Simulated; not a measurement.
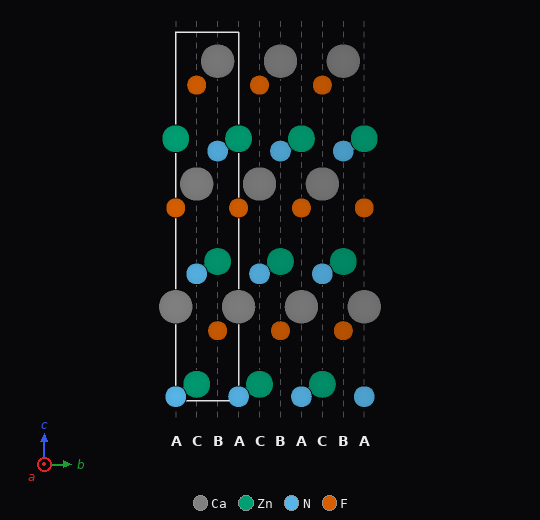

The picture looks along a close-packed row of the hexagonal mesh; c points upwards. The dashed lines mark the three columns A (0, 0), B (1/3, 2/3) and C (2/3, 1/3). The sequence starts with the first layer at or above the cell's origin.

System CaZnNF (space group R3m, No. 160); source of the atomic positions: the end point of a relaxation with the program, DFT PBEsol, scalar-relativistic, plane waves, PAW; the starting structure was generated, so it need not be a known form of this composition.

> Give the sequence of layers in one repeat, with element and column.

N(A) – Zn(C) – F(B) – Ca(A) – N(C) – Zn(B) – F(A) – Ca(C) – N(B) – Zn(A) – F(C) – Ca(B) (twelve layers in 17.13 Å).

Heights of the layers:

```csv
layer,atoms (column),height (Å),to next (Å)
1,N(A),0.19,0.57
2,Zn(C),0.76,2.49
3,F(B),3.25,1.11
4,Ca(A),4.37,1.53
5,N(C),5.90,0.57
6,Zn(B),6.47,2.49
7,F(A),8.96,1.11
8,Ca(C),10.07,1.53
9,N(B),11.60,0.57
10,Zn(A),12.18,2.49
11,F(C),14.67,1.11
12,Ca(B),15.78,1.53
```

A run of the PBEsol cell relaxation behind this (4 atoms in its input) took 55 s on one thread of Intel Xeon 6975P-C (Granite Rapids), with a peak memory of 0.6 GiB. The host was shared with other jobs. The program was a development build.
